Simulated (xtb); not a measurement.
**Frequency calculation of C2H4F2OS**

C2H4F2OS, computed with GFN1-xTB (xtb 6.7.1).

The geometry was optimised with GFN1-xTB.

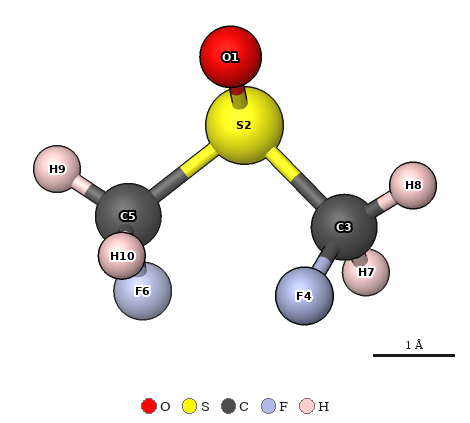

Fig. 1: The structure (ball-and-stick view, seen at a tilt; atoms are numbered from 1 in the order of the input). Bond lengths as drawn: C–F 1.35 Å, C–H 1.09 Å, C–S 1.84 Å and O–S 1.48 Å.

**The input (geom.xyz)**
```
10
C2H4F2OS
O     -0.75511600     0.91792000    -1.71379400
S     -0.96413800     0.02243000    -0.55047000
C      0.42960800    -1.17398200    -0.58806200
F      1.60343500    -0.56963400    -0.30285300
C     -0.33875400     0.99305300     0.88097200
F     -0.32926000     0.17452600     1.95686200
H      0.23824300    -1.94466000     0.16215500
H      0.48363700    -1.58787800    -1.59669100
H     -1.03999400     1.81008700     1.05930900
H      0.67233900     1.35813800     0.69258300
```

**File xcontrol**
```
$chrg 0
$spin 0
$hess
   step=0.01
$end
```

Machine: 1 thread of Intel Xeon @ 2.70GHz, 189 GiB of memory available, shared host.

Command:
```bash
xtb geom.xyz --input xcontrol --hess --gfn 1 > out.txt
```

**Output**
```
* xtb version 6.7.1
   ID    Z sym.   atoms
    1    8 O      1
    2   16 S      2
    3    6 C      3, 5
    4    9 F      4, 6
    5    1 H      7-10

           -------------------------------------------------
          |                Calculation Setup                |
           -------------------------------------------------

          program call               : xtb geom.xyz --input xcontrol --hess --gfn 1
          coordinate file            : geom.xyz
          omp threads                :                     1

           -------------------------------------------------
          |                 G F N 1 - x T B                 |
           -------------------------------------------------

      * Hamiltonian:
        H0-scaling (s, p, d)           1.850000    2.250000    2.000000
        zeta-weighting                 0.000000
      * Dispersion:
        s8                             2.400000
        a1                             0.630000
        a2                             5.000000
        s9                             0.000000
      * Repulsion:
        kExp                           1.500000
        rExp                           1.000000
      * Coulomb:
        alpha                          2.000000
        third order                    atomic
        anisotropic                    false
      * Halogen bond correction:
        rad-scale                      1.300000
        damping                        0.440000

          ...................................................
          :                      SETUP                      :
          :.................................................:
          :  # basis functions                  38          :
          :  # atomic orbitals                  37          :
          :  # shells                           21          :
          :  # electrons                        38          :
          :  # halogen bonds                     0          :
          :  max. iterations                   250          :
          :  Hamiltonian                  GFN1-xTB          :
          :  restarted?                      false          :
          :  GBSA solvation                  false          :
          :  PC potential                    false          :
          :  electronic temp.          300.0000000     K    :
          :  accuracy                    1.0000000          :
          :  -> integral cutoff          0.2500000E+02      :
          :  -> integral neglect         0.1000000E-07      :
          :  -> SCF convergence          0.1000000E-05 Eh   :
          :  -> wf. convergence          0.2000000E-04 e    :
          :  Broyden damping             0.4000000          :
          :  net charge                          0          :
          :  unpaired electrons                  0          :
          ...................................................

 iter      E             dE          RMSdq      gap      omega  full diag
   1    -25.0459760 -0.250460E+02  0.639E+00    5.87       0.0  T
   2    -25.1182731 -0.722971E-01  0.386E+00    5.46       1.0  T
   3    -25.1167822  0.149090E-02  0.152E+00    5.79       1.0  T
   4    -25.1150344  0.174780E-02  0.495E-01    5.40       1.0  T
   5    -25.1199018 -0.486738E-02  0.889E-02    5.63       1.0  T
   6    -25.1199824 -0.805898E-04  0.126E-02    5.61       2.5  T
   7    -25.1199839 -0.145299E-05  0.265E-03    5.61      11.9  T
   8    -25.1199839 -0.676215E-07  0.135E-03    5.61      23.3  T
   9    -25.1199839 -0.822352E-08  0.167E-04    5.61     189.6  T
  10    -25.1199839 -0.331692E-09  0.458E-05    5.61     690.4  T

   *** convergence criteria satisfied after 10 iterations ***

         #    Occupation            Energy/Eh            Energy/eV
      -------------------------------------------------------------
         1        2.0000           -0.9857578             -26.8238
       ...           ...                  ...                  ...
        13        2.0000           -0.5659000             -15.3989
        14        2.0000           -0.5545803             -15.0909
        15        2.0000           -0.5508198             -14.9886
        16        2.0000           -0.5224000             -14.2152
        17        2.0000           -0.5219852             -14.2039
        18        2.0000           -0.4787295             -13.0269
        19        2.0000           -0.4612483             -12.5512 (HOMO)
        20                         -0.2551646              -6.9434 (LUMO)
        21                         -0.2508958              -6.8272
        22                         -0.1631337              -4.4391
        23                         -0.1454863              -3.9589
        24                         -0.1349491              -3.6722
       ...                                ...                  ...
        37                          0.7348177              19.9954
      -------------------------------------------------------------
                  HL-Gap            0.2060837 Eh            5.6078 eV
             Fermi-level           -0.3582064 Eh           -9.7473 eV

 SCC (total)                   0 d,  0 h,  0 min,  0.019 sec
 SCC setup                      ...        0 min,  0.000 sec (  0.724%)
 Dispersion                     ...        0 min,  0.000 sec (  0.293%)
 classical contributions        ...        0 min,  0.000 sec (  0.113%)
 integral evaluation            ...        0 min,  0.005 sec ( 26.122%)
 iterations                     ...        0 min,  0.006 sec ( 29.608%)
 molecular gradient             ...        0 min,  0.008 sec ( 41.667%)
 printout                       ...        0 min,  0.000 sec (  1.378%)

         :::::::::::::::::::::::::::::::::::::::::::::::::::::
         ::                     SUMMARY                     ::
         :::::::::::::::::::::::::::::::::::::::::::::::::::::
         :: total energy             -25.010061455281 Eh    ::
         :: gradient norm              0.000026582481 Eh/a0 ::
         :: HOMO-LUMO gap              5.607822326974 eV    ::
         ::.................................................::
         :: SCC energy               -25.119983937914 Eh    ::
         :: -> electrostatic           0.086535834582 Eh    ::
         :: repulsion energy           0.113185638851 Eh    ::
         :: dispersion energy         -0.003263156218 Eh    ::
         :: halogen bond corr.         0.000000000000 Eh    ::
         :: add. restraining           0.000000000000 Eh    ::
         :: total charge              -0.000000000000 e     ::
         :::::::::::::::::::::::::::::::::::::::::::::::::::::

           -------------------------------------------------
          |                Numerical Hessian                |
           -------------------------------------------------
step length          :   0.01000
SCC accuracy         :   0.30000
Hessian scale factor :   1.00000
frozen atoms in %    :   0.00000    0
RMS gradient         :   0.00003
estimated CPU  time      0.02 min

writing file <hessian>.

 projected vibrational frequencies (cm⁻¹)
eigval :       -0.00    -0.00    -0.00    -0.00     0.00     0.00
eigval :       56.37    73.83   170.75   228.47   275.54   359.63
eigval :      443.65   661.59   741.91   862.26   898.19  1102.23
eigval :     1111.41  1159.16  1167.03  1193.79  1229.13  1249.82
eigval :     1391.24  1401.53  3016.53  3021.93  3056.50  3060.30
           -------------------------------------------------
          |                Property Printout                |
           -------------------------------------------------

    * Orbital Energies and Occupations

         #    Occupation            Energy/Eh            Energy/eV
      -------------------------------------------------------------
         1        2.0000           -0.9857578             -26.8238
       ...           ...                  ...                  ...
         7        2.0000           -0.6329280             -17.2228
         8        2.0000           -0.6275633             -17.0769
         9        2.0000           -0.6175909             -16.8055
        10        2.0000           -0.6104040             -16.6099
        11        2.0000           -0.6026508             -16.3990
        12        2.0000           -0.6020612             -16.3829
        13        2.0000           -0.5658995             -15.3989
        14        2.0000           -0.5545801             -15.0909
        15        2.0000           -0.5508196             -14.9886
        16        2.0000           -0.5224002             -14.2152
        17        2.0000           -0.5219854             -14.2039
        18        2.0000           -0.4787293             -13.0269
        19        2.0000           -0.4612480             -12.5512 (HOMO)
        20                         -0.2551648              -6.9434 (LUMO)
        21                         -0.2508959              -6.8272
        22                         -0.1631339              -4.4391
        23                         -0.1454866              -3.9589
        24                         -0.1349494              -3.6722
        25                         -0.1088335              -2.9615
        26                         -0.1051923              -2.8624
        27                         -0.0951423              -2.5890
        28                         -0.0745958              -2.0299
        29                         -0.0441929              -1.2025
        30                          0.0104278               0.2838
       ...                                ...                  ...
        37                          0.7348179              19.9954
      -------------------------------------------------------------
                  HL-Gap            0.2060833 Eh            5.6078 eV
             Fermi-level           -0.3582064 Eh           -9.7473 eV

  Mulliken/CM5 charges         n(s)   n(p)   n(d)
     1O    -0.46118 -0.50704   1.731  4.730  0.000
     2S     0.25958  0.26008   1.879  3.456  0.406
     3C     0.23692  0.17135   1.037  2.727  0.000
     4F    -0.25532 -0.28617   1.816  5.440  0.000
     5C     0.24268  0.17742   1.040  2.717  0.000
     6F    -0.26819 -0.29744   1.819  5.449  0.000
     7H     0.04980  0.10791   0.950  0.000  0.000
     8H     0.06532  0.12431   0.935  0.000  0.000
     9H     0.05830  0.11676   0.942  0.000  0.000
    10H     0.07211  0.13281   0.928  0.000  0.000

Wiberg/Mayer (AO) data.
largest (>0.10) Wiberg bond orders for each atom

 ---------------------------------------------------------------------------
     #   Z sym  total        # sym  WBO       # sym  WBO       # sym  WBO
 ---------------------------------------------------------------------------
     1   8 O    1.953 --     2 S    1.754
     2  16 S    3.613 --     1 O    1.754     3 C    0.892     5 C    0.887
     3   6 C    3.872 --     7 H    0.970     8 H    0.968     4 F    0.940
                             2 S    0.892
     4   9 F    1.045 --     3 C    0.940
     5   6 C    3.859 --     9 H    0.970    10 H    0.967     6 F    0.935
                             2 S    0.887
     6   9 F    1.026 --     5 C    0.935
     7   1 H    1.017 --     3 C    0.970
     8   1 H    1.013 --     3 C    0.968
     9   1 H    1.016 --     5 C    0.970
    10   1 H    1.016 --     5 C    0.967
 ---------------------------------------------------------------------------

Topologies differ in total number of bonds
Writing topology from bond orders to xtbtopo.mol

 dipole moment from electron density (au)
     X       Y       Z
  -0.2901  -0.7980   0.7494  total (Debye):    2.879

           -------------------------------------------------
          |               Frequency Printout                |
           -------------------------------------------------
 projected vibrational frequencies (cm⁻¹)
eigval :       -0.00    -0.00    -0.00    -0.00     0.00     0.00
eigval :       56.37    73.83   170.75   228.47   275.54   359.63
eigval :      443.65   661.59   741.91   862.26   898.19  1102.23
eigval :     1111.41  1159.16  1167.03  1193.79  1229.13  1249.82
eigval :     1391.24  1401.53  3016.53  3021.93  3056.50  3060.30
Molecule has no symmetry elements
It seems to be the C1 point group
 reduced masses (amu)
   1: 17.18   2: 18.22   3: 19.81   4: 18.18   5: 20.03   6: 19.21   7: 17.69   8: 12.16
   9: 15.29  10: 15.65  11: 14.09  12: 19.13  13: 21.34  14: 13.80  15: 16.97  16:  5.94
  17:  5.71  18: 14.06  19: 13.82  20: 15.55  21:  5.96  22:  2.86  23:  4.15  24:  4.48
  25:  1.99  26:  2.01  27:  1.46  28:  1.47  29:  2.07  30:  2.08
 IR intensities (km·mol⁻¹)
   1:  1.12   2:  0.23   3:  0.24   4:  1.21   5:  0.84   6:  0.24   7:  6.30   8: 17.20
   9: 22.23  10:  5.29  11: 27.75  12:  0.58  13: 30.60  14:  0.51  15:  5.92  16: 12.62
  17: 10.38  18: 65.95  19:153.99  20:269.90  21: 68.02  22: 32.88  23: 13.75  24:  8.54
  25:  3.20  26:  6.41  27:  8.34  28:  6.93  29:  5.20  30:  2.73
 Raman intensities (Ä⁴*amu⁻¹)
   1:  0.00   2:  0.00   3:  0.00   4:  0.00   5:  0.00   6:  0.00   7:  0.00   8:  0.00
   9:  0.00  10:  0.00  11:  0.00  12:  0.00  13:  0.00  14:  0.00  15:  0.00  16:  0.00
  17:  0.00  18:  0.00  19:  0.00  20:  0.00  21:  0.00  22:  0.00  23:  0.00  24:  0.00
  25:  0.00  26:  0.00  27:  0.00  28:  0.00  29:  0.00  30:  0.00
 output can be read by thermo (or use thermo option).
 writing <g98.out> molden fake output.
 recommended (thermochemical) frequency scaling factor: 1.0
           -------------------------------------------------
          |             Thermodynamic Functions             |
           -------------------------------------------------

c1  symmetry found (for desy threshold:  0.10E+00) used in thermo

          ...................................................
          :                      SETUP                      :
          :.................................................:
          :  # frequencies                          24      :
          :  # imaginary freq.                       0      :
          :  linear?                             false      :
          :  only rotor calc.                    false      :
          :  symmetry                               c1      :
          :  rotational number                       1      :
          :  scaling factor                  1.0000000      :
          :  rotor cutoff                   50.0000000 cm⁻¹ :
          :  imag. cutoff                  -20.0000000 cm⁻¹ :
          :.................................................:

    mode    ω/cm⁻¹     T·S(HO)/kcal·mol⁻¹    T·S(FR)/kcal·mol⁻¹   T·S(vib)
   ------------------------------------------------------------------------
       1     56.37    -1.36560 ( 61.77%)    -1.02056 ( 38.23%)    -1.23371
       2     73.83    -1.20706 ( 82.62%)    -0.94075 ( 17.38%)    -1.16078
       3    170.75    -0.72366 ( 99.27%)    -0.69256 (  0.73%)    -0.72344
       4    228.47    -0.56379 ( 99.77%)    -0.60634 (  0.23%)    -0.56389
       5    275.54    -0.46546 ( 99.89%)    -0.55086 (  0.11%)    -0.46556
   ------------------------------------------------------------------------

   temp. (K)  partition function   enthalpy   heat capacity  entropy
                                   cal/mol     cal/K/mol   cal/K/mol   J/K/mol
 298.15  VIB   79.3                 2695.577     16.219     17.135
         ROT  0.207E+06              888.752      2.981     27.306
         INT  0.164E+08             3584.329     19.200     44.441
         TR   0.118E+28             1481.254      4.968     40.093
         TOT                        5065.5831    24.1681    84.5347   353.6932

       T/K    H(0)-H(T)+PV         H(T)/Eh          T*S/Eh         G(T)/Eh
   ------------------------------------------------------------------------
    298.15    0.807252E-02    0.717081E-01    0.401652E-01    0.315429E-01
   ------------------------------------------------------------------------

         :::::::::::::::::::::::::::::::::::::::::::::::::::::
         ::                  THERMODYNAMIC                  ::
         :::::::::::::::::::::::::::::::::::::::::::::::::::::
         :: total free energy         -24.978518511633 Eh   ::
         ::.................................................::
         :: total energy              -25.010061455301 Eh   ::
         :: zero point energy           0.063635593489 Eh   ::
         :: G(RRHO) w/o ZPVE           -0.032092649821 Eh   ::
         :: G(RRHO) contrib.            0.031542943668 Eh   ::
         :::::::::::::::::::::::::::::::::::::::::::::::::::::

           -------------------------------------------------
          | TOTAL ENERGY              -25.010061455301 Eh   |
          | TOTAL ENTHALPY            -24.938353341235 Eh   |
          | TOTAL FREE ENERGY         -24.978518511633 Eh   |
          | GRADIENT NORM               0.000028049042 Eh/α |
          | HOMO-LUMO GAP               5.607810699683 eV   |
           -------------------------------------------------

------------------------------------------------------------------------
------------------------------------------------------------------------
 total:
 *  cpu-time:     0 d,  0 h,  0 min,  1.036 sec
 * ratio c/w:     1.000 speedup
 SCF:
 *  cpu-time:     0 d,  0 h,  0 min,  0.019 sec
 * ratio c/w:     0.996 speedup
 analytical hessian:
 *  cpu-time:     0 d,  0 h,  0 min,  1.001 sec
 * ratio c/w:     1.000 speedup
```

**File vibspectrum**
```
$vibrational spectrum
#  mode     symmetry     wave number   IR intensity    selection rules
#                         cm**(-1)      (km*mol⁻¹)        IR
     1                      -0.00         0.00000          -
     2                      -0.00         0.00000          -
     3                      -0.00         0.00000          -
     4                      -0.00         0.00000          -
     5                       0.00         0.00000          -
     6                       0.00         0.00000          -
     7        a             56.37         6.30367         YES
     8        a             73.83        17.19969         YES
     9        a            170.75        22.22877         YES
    10        a            228.47         5.28681         YES
    11        a            275.54        27.75401         YES
    12        a            359.63         0.57655         YES
    13        a            443.65        30.59728         YES
    14        a            661.59         0.51223         YES
    15        a            741.91         5.92236         YES
    16        a            862.26        12.62448         YES
    17        a            898.19        10.37632         YES
    18        a           1102.23        65.94969         YES
    19        a           1111.41       153.98783         YES
    20        a           1159.16       269.89830         YES
    21        a           1167.03        68.01750         YES
    22        a           1193.79        32.88076         YES
    23        a           1229.13        13.74774         YES
    24        a           1249.82         8.53940         YES
    25        a           1391.24         3.19752         YES
    26        a           1401.53         6.41240         YES
    27        a           3016.53         8.34051         YES
    28        a           3021.93         6.93399         YES
    29        a           3056.50         5.20317         YES
    30        a           3060.30         2.72858         YES
$end
```

**Standard error**
```
normal termination of xtb
```

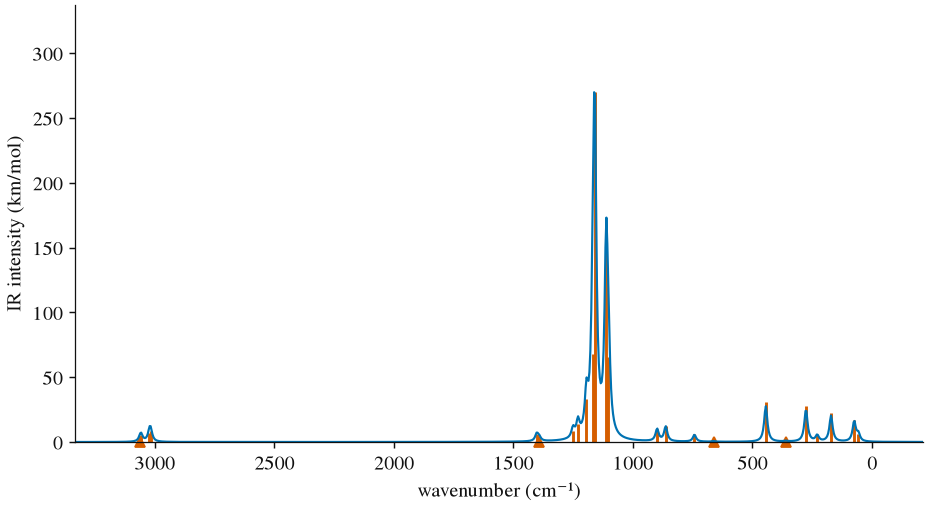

Fig. 2: Harmonic infrared spectrum, unscaled: sticks (degenerate modes added up, dark ones marked on the axis) with a Lorentzian envelope of 16 cm⁻¹ full width, scaled to the tallest stick. 24 modes from 56 to 3060 cm⁻¹, none imaginary. The strongest line is at 1159 cm⁻¹ (270 km/mol).

**Results in brief**

```tsv
quantity	value
outcome	converged
electrons treated	38
total energy	−25.010061 hartree
dispersion energy	−0.003263 hartree
basis functions	38
HOMO	−12.55 eV
LUMO	−6.94 eV
zero-point energy	0.063636 hartree
dipole moment	2.88 D
wavenumbers, lowest and highest	56 and 3060 cm⁻¹
wall time	1.1 s
peak memory	0.072 GiB
```

**Notes**

Settings chosen away from the usual ones: method = gfn1-xtb; task = frequencies; x = {"hess_step": 0.01}; geo = {"prev": "A"}.
